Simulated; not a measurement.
**Molecular dynamics, with input and output: GeH$_{2}$ClF (part 1 of 3)**

GeH$_{2}$ClF, computed with RKS PBE/def2-SVP.

It belongs to a series of runs on one base structure; here: dynamics from the last frame of an earlier run. Figures and captions count atoms from 1; the log counts them from 0 in places.

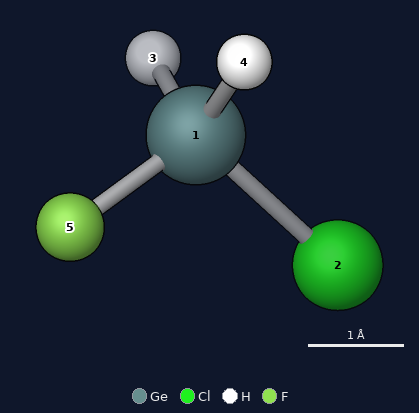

The starting structure (ball-and-stick view, seen at a tilt; atoms are numbered from 1 in the order of the input). Sticks mark near contacts.

Key numbers:

| quantity | value |
| --- | --- |
| outcome | finished |
| mean temperature over the second half | 1536 K |
| trajectory | 250 steps, 125 fs |
| ensemble | nve |
| temperature in the input | 3000.0 K |
| time step | 0.5 fs |
| potential energy (last step) | −71762.0779 eV |
| mean-field energy (last step) | −71762.0779 eV |
| largest force (length of the vector) (last step) | 2.187 eV/Å |
| hardware | 1 thread of Arm Neoverse V1, 24 GiB of memory available, shared host |
| wall time | 6.7 min |
| peak memory | 0.12 GiB |

Remarks:

So short a trajectory is not equilibrated.

Input file:
```yaml
crystal:
  periodic: [false, false, false]
  atoms:
    - { symbol: Ge, position_ang: [0.033941, 0.054213, 0.002402] }
    - { symbol: Cl, position_ang: [0.00889, 0.011777, 2.154869] }
    - { symbol: H, position_ang: [1.503965, 0.048689, -0.398646] }
    - { symbol: H, position_ang: [-0.846553, 1.18633, -0.532572] }
    - { symbol: F, position_ang: [-0.815544, -1.396629, -0.567036] }
basis:
  gaussian: { orbitals: def2-SVP }
hamiltonian:
  xc: pbe
md:
  timestep: 0.5
  n_steps: 250
  ensemble: nve
  temperature: 3000.0
  initial_velocities: maxwell_boltzmann
  seed: 476554
```

Run as:
```bash
dft run input.yaml --threads 1 --pin off --max-ram 2048MiB --backend cpu --events-out ev --progress --plain --runs-dir out
```

Log:
```
Engine: dft, aarch64-unknown-linux-gnu
Functional definition: PBE
  parameter kappa = 0.804
  parameter beta = 0.06672455060314922
  exchange = pbe_x(kappa = kappa, mu = beta*pi^2/3)
  correlation = pbe_c(beta = beta)
810 factors; their error is unknown
mean field evaluation 1: about -71760.3416 eV, gradient 3.9e1 eV
mean field evaluation 2: about -71746.6647 eV, gradient 1.0e2 eV
mean field evaluation 4: about -71762.5772 eV, gradient 4.6e0 eV
mean field evaluation 8: about -71762.5578 eV, gradient 8.5e-2 eV
mean field -71762.55784481 eV, -2637.2253583879 hartree, gradient 6.2e-5 eV, S^2 0.000000; 0 other end points of the search recorded, 0 dependent functions left out
the calculation of the forces begins
reference -71762.55787230 eV, -2637.2253593984 hartree; 30, 30 occupied and 44, 44 virtual orbitals, 810 factors
md step     0: t =     0.00 fs  T =  3000.0 K  F+E_penalty+E_count = -71762.55784481 eV  E_kin = 1.163340 eV  conserved = -71761.39450482 eV  (23 SCF iters)
these checks for a lower state are left out or cut short: starts, cluster_reference, orbital_swaps, neighbouring_geometries, increment
810 factors; their error is unknown
mean field evaluation 16: about -71762.5834 eV, gradient 3.3e-3 eV
mean field -71762.53106306 eV, -2637.2243741769 hartree, gradient 2.5e-5 eV, S^2 0.000000; 0 other end points of the search recorded, 0 dependent functions left out
the calculation of the forces begins
reference -71762.53109052 eV, -2637.2243751859 hartree; 30, 30 occupied and 44, 44 virtual orbitals, 810 factors
md step     1: t =     0.50 fs  T =  2931.6 K  F+E_penalty+E_count = -71762.53106306 eV  E_kin = 1.136815 eV  conserved = -71761.39424831 eV  (25 SCF iters)
[... from here on the SCF iterations and repeated set-up lines of each step are left out, up to the last step ...]
md step     2: t =     1.00 fs  T =  2818.1 K  F+E_penalty+E_count = -71762.48663179 eV  E_kin = 1.092793 eV  conserved = -71761.39383869 eV  (25 SCF iters)
md step     3: t =     1.50 fs  T =  2675.0 K  F+E_penalty+E_count = -71762.43068187 eV  E_kin = 1.037316 eV  conserved = -71761.39336607 eV  (24 SCF iters)
md step     4: t =     2.00 fs  T =  2520.3 K  F+E_penalty+E_count = -71762.37029318 eV  E_kin = 0.977341 eV  conserved = -71761.39295245 eV  (24 SCF iters)
md step     5: t =     2.50 fs  T =  2369.9 K  F+E_penalty+E_count = -71762.31170604 eV  E_kin = 0.919001 eV  conserved = -71761.39270458 eV  (24 SCF iters)
md step     6: t =     3.00 fs  T =  2233.4 K  F+E_penalty+E_count = -71762.25873447 eV  E_kin = 0.866063 eV  conserved = -71761.39267181 eV  (24 SCF iters)
md step     7: t =     3.50 fs  T =  2112.5 K  F+E_penalty+E_count = -71762.21201688 eV  E_kin = 0.819191 eV  conserved = -71761.39282548 eV  (24 SCF iters)
md step     8: t =     4.00 fs  T =  2001.9 K  F+E_penalty+E_count = -71762.16938820 eV  E_kin = 0.776308 eV  conserved = -71761.39308008 eV  (24 SCF iters)
md step     9: t =     4.50 fs  T =  1892.3 K  F+E_penalty+E_count = -71762.12711028 eV  E_kin = 0.733778 eV  conserved = -71761.39333180 eV  (25 SCF iters)
md step    10: t =     5.00 fs  T =  1773.9 K  F+E_penalty+E_count = -71762.08138448 eV  E_kin = 0.687885 eV  conserved = -71761.39349906 eV  (25 SCF iters)
md step    11: t =     5.50 fs  T =  1640.2 K  F+E_penalty+E_count = -71762.02956674 eV  E_kin = 0.636021 eV  conserved = -71761.39354591 eV  (25 SCF iters)
md step    12: t =     6.00 fs  T =  1488.7 K  F+E_penalty+E_count = -71761.97076721 eV  E_kin = 0.577292 eV  conserved = -71761.39347553 eV  (25 SCF iters)
md step    13: t =     6.50 fs  T =  1321.8 K  F+E_penalty+E_count = -71761.90586628 eV  E_kin = 0.512552 eV  conserved = -71761.39331402 eV  (25 SCF iters)
md step    14: t =     7.00 fs  T =  1145.1 K  F+E_penalty+E_count = -71761.83715361 eV  E_kin = 0.444054 eV  conserved = -71761.39309998 eV  (25 SCF iters)
md step    15: t =     7.50 fs  T =   966.9 K  F+E_penalty+E_count = -71761.76779457 eV  E_kin = 0.374929 eV  conserved = -71761.39286592 eV  (25 SCF iters)
md step    16: t =     8.00 fs  T =   796.0 K  F+E_penalty+E_count = -71761.70131596 eV  E_kin = 0.308676 eV  conserved = -71761.39263982 eV  (25 SCF iters)
md step    17: t =     8.50 fs  T =   641.4 K  F+E_penalty+E_count = -71761.64117813 eV  E_kin = 0.248737 eV  conserved = -71761.39244154 eV  (25 SCF iters)
md step    18: t =     9.00 fs  T =   511.1 K  F+E_penalty+E_count = -71761.59047107 eV  E_kin = 0.198192 eV  conserved = -71761.39227936 eV  (26 SCF iters)
md step    19: t =     9.50 fs  T =   411.5 K  F+E_penalty+E_count = -71761.55173574 eV  E_kin = 0.159575 eV  conserved = -71761.39216051 eV  (26 SCF iters)
md step    20: t =    10.00 fs  T =   347.5 K  F+E_penalty+E_count = -71761.52685407 eV  E_kin = 0.134767 eV  conserved = -71761.39208713 eV  (27 SCF iters)
md step    21: t =    10.50 fs  T =   322.2 K  F+E_penalty+E_count = -71761.51700035 eV  E_kin = 0.124941 eV  conserved = -71761.39205957 eV  (26 SCF iters)
md step    22: t =    11.00 fs  T =   336.6 K  F+E_penalty+E_count = -71761.52261846 eV  E_kin = 0.130540 eV  conserved = -71761.39207845 eV  (26 SCF iters)
md step    23: t =    11.50 fs  T =   390.1 K  F+E_penalty+E_count = -71761.54340744 eV  E_kin = 0.151263 eV  conserved = -71761.39214466 eV  (26 SCF iters)
md step    24: t =    12.00 fs  T =   479.8 K  F+E_penalty+E_count = -71761.57830888 eV  E_kin = 0.186050 eV  conserved = -71761.39225923 eV  (26 SCF iters)
md step    25: t =    12.50 fs  T =   601.0 K  F+E_penalty+E_count = -71761.62549760 eV  E_kin = 0.233075 eV  conserved = -71761.39242258 eV  (26 SCF iters)
md step    26: t =    13.00 fs  T =   747.2 K  F+E_penalty+E_count = -71761.68238791 eV  E_kin = 0.289755 eV  conserved = -71761.39263269 eV  (25 SCF iters)
md step    27: t =    13.50 fs  T =   909.8 K  F+E_penalty+E_count = -71761.74568048 eV  E_kin = 0.352798 eV  conserved = -71761.39288284 eV  (25 SCF iters)
md step    28: t =    14.00 fs  T =  1078.8 K  F+E_penalty+E_count = -71761.81148401 eV  E_kin = 0.418326 eV  conserved = -71761.39315772 eV  (25 SCF iters)
md step    29: t =    14.50 fs  T =  1243.3 K  F+E_penalty+E_count = -71761.87556051 eV  E_kin = 0.482127 eV  conserved = -71761.39343354 eV  (25 SCF iters)
md step    30: t =    15.00 fs  T =  1392.7 K  F+E_penalty+E_count = -71761.93372546 eV  E_kin = 0.540052 eV  conserved = -71761.39367368 eV  (25 SCF iters)
md step    31: t =    15.50 fs  T =  1517.9 K  F+E_penalty+E_count = -71761.98242350 eV  E_kin = 0.588594 eV  conserved = -71761.39382989 eV  (25 SCF iters)
md step    32: t =    16.00 fs  T =  1613.2 K  F+E_penalty+E_count = -71762.01943447 eV  E_kin = 0.625579 eV  conserved = -71761.39385519 eV  (25 SCF iters)
md step    33: t =    16.50 fs  T =  1678.3 K  F+E_penalty+E_count = -71762.04454993 eV  E_kin = 0.650829 eV  conserved = -71761.39372074 eV  (25 SCF iters)
md step    34: t =    17.00 fs  T =  1718.8 K  F+E_penalty+E_count = -71762.05995917 eV  E_kin = 0.666522 eV  conserved = -71761.39343689 eV  (25 SCF iters)
md step    35: t =    17.50 fs  T =  1745.7 K  F+E_penalty+E_count = -71762.07003321 eV  E_kin = 0.676963 eV  conserved = -71761.39306985 eV  (25 SCF iters)
md step    36: t =    18.00 fs  T =  1773.1 K  F+E_penalty+E_count = -71762.08030138 eV  E_kin = 0.687569 eV  conserved = -71761.39273280 eV  (25 SCF iters)
md step    37: t =    18.50 fs  T =  1813.4 K  F+E_penalty+E_count = -71762.09576187 eV  E_kin = 0.703213 eV  conserved = -71761.39254906 eV  (24 SCF iters)
md step    38: t =    19.00 fs  T =  1873.5 K  F+E_penalty+E_count = -71762.11908906 eV  E_kin = 0.726495 eV  conserved = -71761.39259446 eV  (24 SCF iters)
md step    39: t =    19.50 fs  T =  1951.3 K  F+E_penalty+E_count = -71762.14953931 eV  E_kin = 0.756679 eV  conserved = -71761.39285990 eV  (25 SCF iters)
md step    40: t =    20.00 fs  T =  2036.8 K  F+E_penalty+E_count = -71762.18309905 eV  E_kin = 0.789844 eV  conserved = -71761.39325520 eV  (24 SCF iters)
md step    41: t =    20.50 fs  T =  2115.0 K  F+E_penalty+E_count = -71762.21380924 eV  E_kin = 0.820156 eV  conserved = -71761.39365315 eV  (25 SCF iters)
md step    42: t =    21.00 fs  T =  2170.5 K  F+E_penalty+E_count = -71762.23563303 eV  E_kin = 0.841688 eV  conserved = -71761.39394531 eV  (25 SCF iters)
md step    43: t =    21.50 fs  T =  2192.0 K  F+E_penalty+E_count = -71762.24407586 eV  E_kin = 0.850000 eV  conserved = -71761.39407536 eV  (25 SCF iters)
md step    44: t =    22.00 fs  T =  2173.9 K  F+E_penalty+E_count = -71762.23705353 eV  E_kin = 0.843011 eV  conserved = -71761.39404282 eV  (25 SCF iters)
md step    45: t =    22.50 fs  T =  2117.3 K  F+E_penalty+E_count = -71762.21494740 eV  E_kin = 0.821064 eV  conserved = -71761.39388316 eV  (25 SCF iters)
md step    46: t =    23.00 fs  T =  2028.1 K  F+E_penalty+E_count = -71762.18010790 eV  E_kin = 0.786463 eV  conserved = -71761.39364509 eV  (25 SCF iters)
md step    47: t =    23.50 fs  T =  1915.4 K  F+E_penalty+E_count = -71762.13612897 eV  E_kin = 0.742751 eV  conserved = -71761.39337775 eV  (25 SCF iters)
md step    48: t =    24.00 fs  T =  1789.7 K  F+E_penalty+E_count = -71762.08712837 eV  E_kin = 0.694013 eV  conserved = -71761.39311530 eV  (25 SCF iters)
md step    49: t =    24.50 fs  T =  1661.5 K  F+E_penalty+E_count = -71762.03719251 eV  E_kin = 0.644310 eV  conserved = -71761.39288202 eV  (25 SCF iters)
md step    50: t =    25.00 fs  T =  1540.3 K  F+E_penalty+E_count = -71761.98999596 eV  E_kin = 0.597306 eV  conserved = -71761.39269030 eV  (25 SCF iters)
md step    51: t =    25.50 fs  T =  1433.9 K  F+E_penalty+E_count = -71761.94858845 eV  E_kin = 0.556042 eV  conserved = -71761.39254602 eV  (26 SCF iters)
md step    52: t =    26.00 fs  T =  1348.3 K  F+E_penalty+E_count = -71761.91529250 eV  E_kin = 0.522842 eV  conserved = -71761.39245019 eV  (26 SCF iters)
md step    53: t =    26.50 fs  T =  1287.5 K  F+E_penalty+E_count = -71761.89167300 eV  E_kin = 0.499271 eV  conserved = -71761.39240159 eV  (25 SCF iters)
md step    54: t =    27.00 fs  T =  1253.7 K  F+E_penalty+E_count = -71761.87854320 eV  E_kin = 0.486143 eV  conserved = -71761.39240052 eV  (25 SCF iters)
md step    55: t =    27.50 fs  T =  1246.9 K  F+E_penalty+E_count = -71761.87597111 eV  E_kin = 0.483529 eV  conserved = -71761.39244220 eV  (25 SCF iters)
md step    56: t =    28.00 fs  T =  1265.6 K  F+E_penalty+E_count = -71761.88330372 eV  E_kin = 0.490773 eV  conserved = -71761.39253087 eV  (25 SCF iters)
md step    57: t =    28.50 fs  T =  1306.1 K  F+E_penalty+E_count = -71761.89915781 eV  E_kin = 0.506492 eV  conserved = -71761.39266611 eV  (25 SCF iters)
md step    58: t =    29.00 fs  T =  1363.1 K  F+E_penalty+E_count = -71761.92142963 eV  E_kin = 0.528582 eV  conserved = -71761.39284725 eV  (25 SCF iters)
md step    59: t =    29.50 fs  T =  1429.3 K  F+E_penalty+E_count = -71761.94731776 eV  E_kin = 0.554246 eV  conserved = -71761.39307133 eV  (25 SCF iters)
md step    60: t =    30.00 fs  T =  1495.9 K  F+E_penalty+E_count = -71761.97339605 eV  E_kin = 0.580067 eV  conserved = -71761.39332937 eV  (24 SCF iters)
md step    61: t =    30.50 fs  T =  1552.9 K  F+E_penalty+E_count = -71761.99578304 eV  E_kin = 0.602182 eV  conserved = -71761.39360143 eV  (24 SCF iters)
md step    62: t =    31.00 fs  T =  1590.1 K  F+E_penalty+E_count = -71762.01047415 eV  E_kin = 0.616617 eV  conserved = -71761.39385681 eV  (24 SCF iters)
md step    63: t =    31.50 fs  T =  1598.4 K  F+E_penalty+E_count = -71762.01387602 eV  E_kin = 0.619832 eV  conserved = -71761.39404450 eV  (24 SCF iters)
md step    64: t =    32.00 fs  T =  1571.7 K  F+E_penalty+E_count = -71762.00358632 eV  E_kin = 0.609483 eV  conserved = -71761.39410287 eV  (24 SCF iters)
md step    65: t =    32.50 fs  T =  1509.5 K  F+E_penalty+E_count = -71761.97932530 eV  E_kin = 0.585354 eV  conserved = -71761.39397172 eV  (24 SCF iters)
md step    66: t =    33.00 fs  T =  1418.8 K  F+E_penalty+E_count = -71761.94379577 eV  E_kin = 0.550175 eV  conserved = -71761.39362106 eV  (24 SCF iters)
md step    67: t =    33.50 fs  T =  1315.1 K  F+E_penalty+E_count = -71761.90304137 eV  E_kin = 0.509956 eV  conserved = -71761.39308580 eV  (24 SCF iters)
md step    68: t =    34.00 fs  T =  1220.6 K  F+E_penalty+E_count = -71761.86580360 eV  E_kin = 0.473318 eV  conserved = -71761.39248552 eV  (25 SCF iters)
md step    69: t =    34.50 fs  T =  1159.5 K  F+E_penalty+E_count = -71761.84162190 eV  E_kin = 0.449616 eV  conserved = -71761.39200540 eV  (25 SCF iters)
md step    70: t =    35.00 fs  T =  1150.7 K  F+E_penalty+E_count = -71761.83802367 eV  E_kin = 0.446201 eV  conserved = -71761.39182273 eV  (24 SCF iters)
md step    71: t =    35.50 fs  T =  1201.4 K  F+E_penalty+E_count = -71761.85787999 eV  E_kin = 0.465862 eV  conserved = -71761.39201794 eV  (24 SCF iters)
md step    72: t =    36.00 fs  T =  1304.1 K  F+E_penalty+E_count = -71761.89822376 eV  E_kin = 0.505696 eV  conserved = -71761.39252764 eV  (25 SCF iters)
md step    73: t =    36.50 fs  T =  1439.0 K  F+E_penalty+E_count = -71761.95119632 eV  E_kin = 0.558018 eV  conserved = -71761.39317808 eV  (25 SCF iters)
md step    74: t =    37.00 fs  T =  1580.5 K  F+E_penalty+E_count = -71762.00664097 eV  E_kin = 0.612868 eV  conserved = -71761.39377295 eV  (25 SCF iters)
md step    75: t =    37.50 fs  T =  1704.3 K  F+E_penalty+E_count = -71762.05507011 eV  E_kin = 0.660894 eV  conserved = -71761.39417574 eV  (24 SCF iters)
md step    76: t =    38.00 fs  T =  1793.5 K  F+E_penalty+E_count = -71762.08980433 eV  E_kin = 0.695465 eV  conserved = -71761.39433954 eV  (24 SCF iters)
md step    77: t =    38.50 fs  T =  1840.0 K  F+E_penalty+E_count = -71762.10779110 eV  E_kin = 0.713500 eV  conserved = -71761.39429124 eV  (24 SCF iters)
md step    78: t =    39.00 fs  T =  1844.4 K  F+E_penalty+E_count = -71762.10929676 eV  E_kin = 0.715202 eV  conserved = -71761.39409443 eV  (24 SCF iters)
md step    79: t =    39.50 fs  T =  1813.3 K  F+E_penalty+E_count = -71762.09699005 eV  E_kin = 0.703172 eV  conserved = -71761.39381842 eV  (24 SCF iters)
md step    80: t =    40.00 fs  T =  1757.1 K  F+E_penalty+E_count = -71762.07489290 eV  E_kin = 0.681369 eV  conserved = -71761.39352356 eV  (24 SCF iters)
md step    81: t =    40.50 fs  T =  1687.1 K  F+E_penalty+E_count = -71762.04746912 eV  E_kin = 0.654223 eV  conserved = -71761.39324630 eV  (24 SCF iters)
md step    82: t =    41.00 fs  T =  1614.3 K  F+E_penalty+E_count = -71762.01898911 eV  E_kin = 0.625978 eV  conserved = -71761.39301069 eV  (24 SCF iters)
md step    83: t =    41.50 fs  T =  1548.1 K  F+E_penalty+E_count = -71761.99313232 eV  E_kin = 0.600304 eV  conserved = -71761.39282800 eV  (24 SCF iters)
md step    84: t =    42.00 fs  T =  1495.9 K  F+E_penalty+E_count = -71761.97278796 eV  E_kin = 0.580087 eV  conserved = -71761.39270121 eV  (24 SCF iters)
md step    85: t =    42.50 fs  T =  1463.1 K  F+E_penalty+E_count = -71761.95998061 eV  E_kin = 0.567352 eV  conserved = -71761.39262899 eV  (24 SCF iters)
md step    86: t =    43.00 fs  T =  1452.5 K  F+E_penalty+E_count = -71761.95586646 eV  E_kin = 0.563257 eV  conserved = -71761.39260912 eV  (25 SCF iters)
md step    87: t =    43.50 fs  T =  1465.1 K  F+E_penalty+E_count = -71761.96075847 eV  E_kin = 0.568120 eV  conserved = -71761.39263890 eV  (25 SCF iters)
md step    88: t =    44.00 fs  T =  1499.4 K  F+E_penalty+E_count = -71761.97415932 eV  E_kin = 0.581443 eV  conserved = -71761.39271675 eV  (25 SCF iters)
md step    89: t =    44.50 fs  T =  1552.3 K  F+E_penalty+E_count = -71761.99478801 eV  E_kin = 0.601946 eV  conserved = -71761.39284241 eV  (24 SCF iters)
md step    90: t =    45.00 fs  T =  1618.4 K  F+E_penalty+E_count = -71762.02059957 eV  E_kin = 0.627585 eV  conserved = -71761.39301464 eV  (25 SCF iters)
md step    91: t =    45.50 fs  T =  1690.6 K  F+E_penalty+E_count = -71762.04881472 eV  E_kin = 0.655583 eV  conserved = -71761.39323180 eV  (25 SCF iters)
md step    92: t =    46.00 fs  T =  1760.0 K  F+E_penalty+E_count = -71762.07597603 eV  E_kin = 0.682489 eV  conserved = -71761.39348712 eV  (25 SCF iters)
md step    93: t =    46.50 fs  T =  1816.3 K  F+E_penalty+E_count = -71762.09807687 eV  E_kin = 0.704309 eV  conserved = -71761.39376769 eV  (25 SCF iters)
md step    94: t =    47.00 fs  T =  1848.4 K  F+E_penalty+E_count = -71762.11080184 eV  E_kin = 0.716754 eV  conserved = -71761.39404749 eV  (25 SCF iters)
md step    95: t =    47.50 fs  T =  1845.5 K  F+E_penalty+E_count = -71762.10994702 eV  E_kin = 0.715657 eV  conserved = -71761.39428981 eV  (25 SCF iters)
md step    96: t =    48.00 fs  T =  1799.0 K  F+E_penalty+E_count = -71762.09204213 eV  E_kin = 0.697601 eV  conserved = -71761.39444109 eV  (25 SCF iters)
md step    97: t =    48.50 fs  T =  1703.9 K  F+E_penalty+E_count = -71762.05518527 eV  E_kin = 0.660747 eV  conserved = -71761.39443860 eV  (26 SCF iters)
md step    98: t =    49.00 fs  T =  1562.1 K  F+E_penalty+E_count = -71761.99997782 eV  E_kin = 0.605750 eV  conserved = -71761.39422776 eV  (25 SCF iters)
md step    99: t =    49.50 fs  T =  1383.6 K  F+E_penalty+E_count = -71761.93030834 eV  E_kin = 0.536521 eV  conserved = -71761.39378687 eV  (25 SCF iters)
md step   100: t =    50.00 fs  T =  1187.4 K  F+E_penalty+E_count = -71761.85359475 eV  E_kin = 0.460438 eV  conserved = -71761.39315632 eV  (26 SCF iters)
md step   101: t =    50.50 fs  T =   999.5 K  F+E_penalty+E_count = -71761.78005923 eV  E_kin = 0.387605 eV  conserved = -71761.39245447 eV  (25 SCF iters)
md step   102: t =    51.00 fs  T =   848.4 K  F+E_penalty+E_count = -71761.72084479 eV  E_kin = 0.328987 eV  conserved = -71761.39185817 eV  (25 SCF iters)
md step   103: t =    51.50 fs  T =   757.6 K  F+E_penalty+E_count = -71761.68530428 eV  E_kin = 0.293763 eV  conserved = -71761.39154087 eV  (25 SCF iters)
md step   104: t =    52.00 fs  T =   739.5 K  F+E_penalty+E_count = -71761.67837668 eV  E_kin = 0.286779 eV  conserved = -71761.39159761 eV  (25 SCF iters)
md step   105: t =    52.50 fs  T =   792.1 K  F+E_penalty+E_count = -71761.69915999 eV  E_kin = 0.307161 eV  conserved = -71761.39199913 eV  (25 SCF iters)
md step   106: t =    53.00 fs  T =   899.3 K  F+E_penalty+E_count = -71761.74134070 eV  E_kin = 0.348731 eV  conserved = -71761.39260938 eV  (25 SCF iters)
md step   107: t =    53.50 fs  T =  1036.6 K  F+E_penalty+E_count = -71761.79523932 eV  E_kin = 0.401990 eV  conserved = -71761.39324913 eV  (25 SCF iters)
md step   108: t =    54.00 fs  T =  1177.9 K  F+E_penalty+E_count = -71761.85052850 eV  E_kin = 0.456758 eV  conserved = -71761.39377033 eV  (25 SCF iters)
md step   109: t =    54.50 fs  T =  1300.9 K  F+E_penalty+E_count = -71761.89855963 eV  E_kin = 0.504469 eV  conserved = -71761.39409077 eV  (25 SCF iters)
md step   110: t =    55.00 fs  T =  1391.3 K  F+E_penalty+E_count = -71761.93369871 eV  E_kin = 0.539499 eV  conserved = -71761.39419952 eV  (25 SCF iters)
md step   111: t =    55.50 fs  T =  1442.7 K  F+E_penalty+E_count = -71761.95360121 eV  E_kin = 0.559469 eV  conserved = -71761.39413229 eV  (26 SCF iters)
md step   112: t =    56.00 fs  T =  1456.5 K  F+E_penalty+E_count = -71761.95874739 eV  E_kin = 0.564802 eV  conserved = -71761.39394555 eV  (25 SCF iters)
md step   113: t =    56.50 fs  T =  1438.8 K  F+E_penalty+E_count = -71761.95162648 eV  E_kin = 0.557935 eV  conserved = -71761.39369196 eV  (25 SCF iters)
md step   114: t =    57.00 fs  T =  1398.9 K  F+E_penalty+E_count = -71761.93589506 eV  E_kin = 0.542475 eV  conserved = -71761.39341980 eV  (25 SCF iters)
md step   115: t =    57.50 fs  T =  1347.4 K  F+E_penalty+E_count = -71761.91564568 eV  E_kin = 0.522487 eV  conserved = -71761.39315871 eV  (25 SCF iters)
md step   116: t =    58.00 fs  T =  1294.4 K  F+E_penalty+E_count = -71761.89488708 eV  E_kin = 0.501957 eV  conserved = -71761.39293012 eV  (26 SCF iters)
md step   117: t =    58.50 fs  T =  1249.3 K  F+E_penalty+E_count = -71761.87719109 eV  E_kin = 0.484446 eV  conserved = -71761.39274481 eV  (25 SCF iters)
md step   118: t =    59.00 fs  T =  1219.5 K  F+E_penalty+E_count = -71761.86548977 eV  E_kin = 0.472881 eV  conserved = -71761.39260858 eV  (26 SCF iters)
md step   119: t =    59.50 fs  T =  1210.6 K  F+E_penalty+E_count = -71761.86196332 eV  E_kin = 0.469440 eV  conserved = -71761.39252360 eV  (25 SCF iters)
```
